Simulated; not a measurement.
# How fast a defect catches an electron: V_O in MgO

An O vacancy (V_O) in MgO (Fm3̄m), in a supercell of 128 atoms. It takes up an electron and goes from charge +1 to 0, without light: the energy goes into the lattice (PBEsol curves).

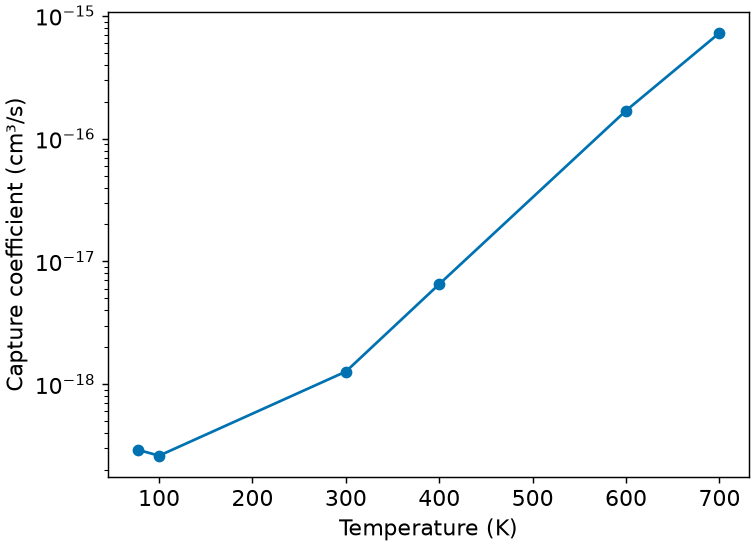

At 300 K the coefficient is 1.3 × 10⁻¹⁸ cm³/s. With 1 × 10¹⁷ such defects per cm³ a free electron would last about 7.9 s if nothing else caught it; capture with light isn't counted. From 77 to 700 K it changes by a factor of 2500, upwards, as is usual for capture by vibrations. Only one effective coordinate of the defect is counted, no long-range polar vibration of the host. In PBEsol each capture sets 2.15 eV free, which goes into vibrations; as the gap is too small there, the true figure may well be larger. Such rates depend exponentially on the curves, so errors of a power of ten or more are common, and a semilocal functional misplaces the level.

Unless a measurement is named, the values are calculated.

Measured cost of this study's runs, whether or not they are used above, all on 4 threads of Arm Neoverse V1, shared host:

| run | level | formula | atoms | charge | k-mesh | cutoff | runs | wall time |
| --- | --- | --- | --- | --- | --- | --- | --- | --- |
| relaxation of atoms | PBEsol, spin-polarised | Mg64O63 | 127 | +1 | 1×1×1 | 420 eV | 1 | 2.9 min |
| relaxation of atoms | PBEsol | Mg64O63 | 127 | 0 | 1×1×1 | 420 eV | 1 | 1.7 min |
| SCF | PBEsol | MgO | 2 | 0 | 4×4×4 | 420 eV | 1 | 0.28 s |
| SCF and fields at the nuclei, from a saved state | PBEsol, spin-polarised | Mg64O63 | 127 | +1 | 1×1×1 | 420 eV | 1 | 51 s |
| SCF, from a saved state | PBEsol | Mg64O63 | 127 | 0 | 1×1×1 | 420 eV | 10 | 28 to 43 s each |
| SCF and bands | PBEsol | MgO | 2 | 0 | 4×4×4 | 420 eV | 1 | 0.6 s |
| SCF, from a saved state | PBEsol, spin-polarised | Mg64O63 | 127 | +1 | 1×1×1 | 420 eV | 8 | 30 to 75 s each |
| SCF | PBEsol | Mg64O63 | 127 | 0 | 1×1×1 | 820 eV | 1 | 96 s |
| SCF, from a saved state | PBEsol | Mg64O63 | 127 | 0 | 1×1×1 | 820 eV | 4 | 1.8 to 1.9 min each |
| SCF and bands | PBEsol | MgO | 2 | 0 | 11×11×11 | 420 eV | 1 | 0.71 s |
| SCF and states at listed k-points, from a saved state | PBEsol | MgO | 2 | 0 | 11×11×11 | 420 eV | 1 | 0.42 s |
| capture-carriers (post-processing) | PBEsol | Mg64O63 | 127 | 0 | – | – | 1 | 0.61 s |

Each time is that of one step. Some steps read the files of earlier runs, which need not all be listed here.
